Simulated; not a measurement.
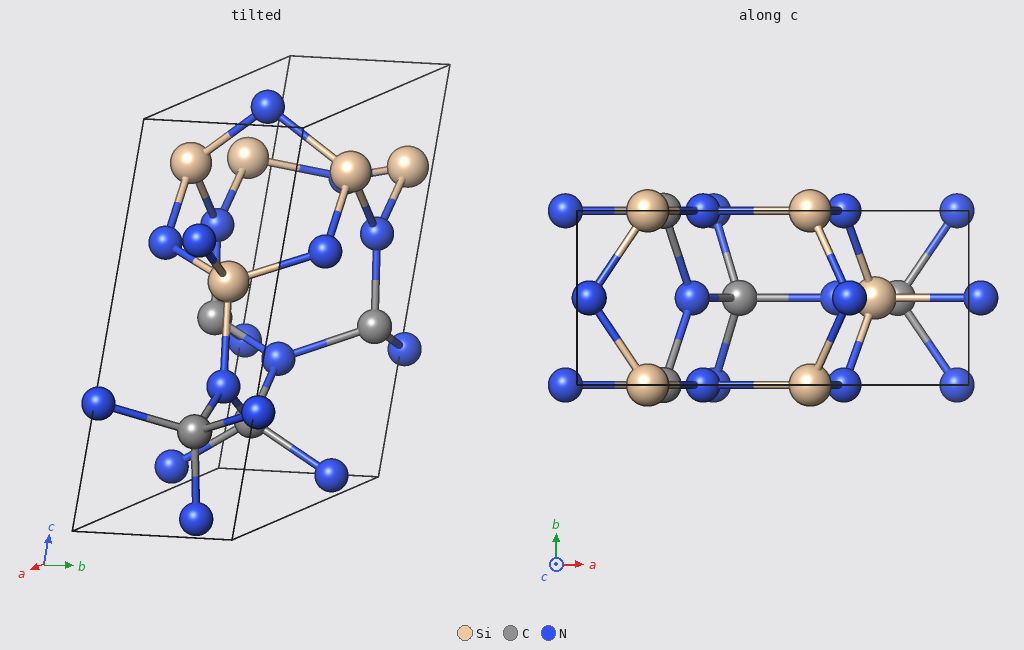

An orthographic ball-and-stick view of the structure, slightly off an axis and along the c axis. The lines enclose the conventional unit cell; boundary atoms appear with their images.

Si₃C₃N₈, space group Pm (No. 6), a = 6.959 Å, b = 2.711 Å, c = 7.045 Å, α = 90.00°, β = 118.89°, γ = 90.00°. Starting structure: a structure type filled with these elements by a generator (whether the compound takes this form wasn't checked). Earlier steps of the study may have refined or changed the cell and positions. It was the input of a calculation with the program.

This one geometry was computed with an electronic-structure code (DFT, plane waves, PAW) at four levels of theory: PBE, r2SCAN, HSE06 and PBE0. It was relaxed beforehand with r2SCAN.

Which level gives the highest pressure at this volume, and what does that say about its equilibrium volume?

Answer. Highest: PBE (5.7 GPa), which points to the largest equilibrium volume. Lowest, with the smallest volume: HSE06 (-3.2 GPa) and PBE0 (-3.4 GPa). Levels within 0.5 GPa of each other can't be told apart.

How does the band gap change with the level of theory?

Answer. PBE: a gap of 2.13 eV, indirect; r2SCAN: a gap of 2.51 eV, indirect; HSE06: a gap of 3.64 eV, indirect; PBE0: a gap of 4.41 eV, indirect.

Collect the results in a table.

Answer.
| level | cutoff (eV) | k-mesh of the run's cell | gap (eV) | pressure (GPa) |
| --- | --- | --- | --- | --- |
| PBE | 420 | 4×10×4 | 2.13 | 5.7 |
| r2SCAN | 500 | 4×10×4 | 2.51 | 0.0 |
| HSE06 | 420 | 4×6×4 | 3.64 | -3.2 |
| PBE0 | 420 | 4×6×4 | 4.41 | -3.4 |

Gaps are taken on the k-mesh, the band path or extra points of each run.

Wall-clock times with 14 atoms in the input: PBE band structure, 21 s; r2SCAN single point, 23 s; PBE0 single point, 88 s; HSE06 single point, 2.7 min. They ran on one NVIDIA H100 GPU, with 2 threads of AMD EPYC 7R13 (Zen 3). Each time covers all that its run computed. The hosts were shared, and the program was a development build.
